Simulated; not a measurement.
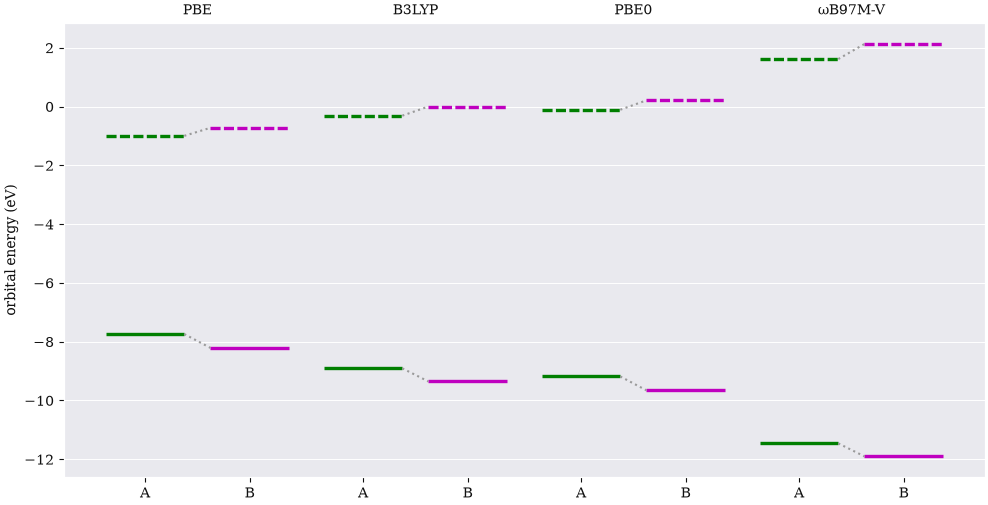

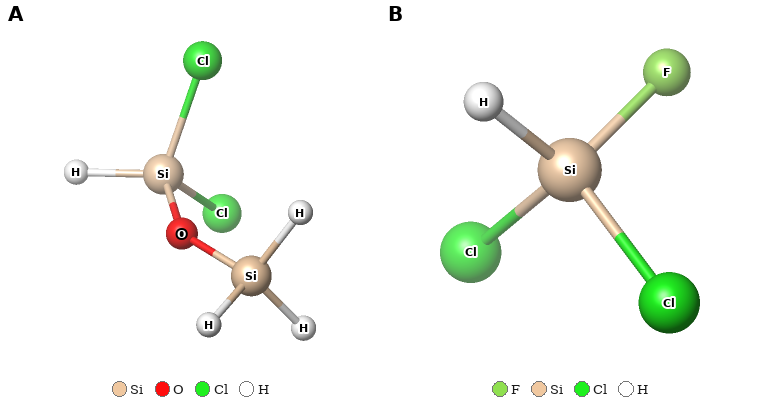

One change: A, Si₂H₄OCl₂ (SMILES [SiH3]O[SiH](Cl)Cl), becomes B, SiHCl₂F (SMILES F[SiH](Cl)Cl). SiH₃O (bound through O) on Si is replaced by F. HOMO (solid) and LUMO (dashed) computed in def2-TZVPP at PBE0-D4/def2-TZVP geometries, both minima by their frequencies, gas phase. Empty levels above zero depend strongly on the basis.

> What does the change do to HOMO and LUMO?

PBE: the HOMO falls by 0.47 eV, the LUMO rises by 0.27 eV, and the separation goes from 6.74 to 7.49 eV. B3LYP: the HOMO falls by 0.45 eV, the LUMO rises by 0.31 eV, and the separation goes from 8.60 to 9.36 eV. PBE0: the HOMO falls by 0.47 eV, the LUMO rises by 0.32 eV, and the separation goes from 9.08 to 9.87 eV. ωB97M-V: the HOMO falls by 0.44 eV, the LUMO rises by 0.51 eV, and the separation goes from 13.08 to 14.03 eV.

> Do the functionals agree on the effect?

They agree on the direction for both levels; the HOMO shift lies between −0.47 and −0.44 eV and the LUMO shift between 0.27 and 0.51 eV, while the separations themselves differ by up to 6.5 eV between functionals.

Known limits of this run: one conformer of each flexible molecule.
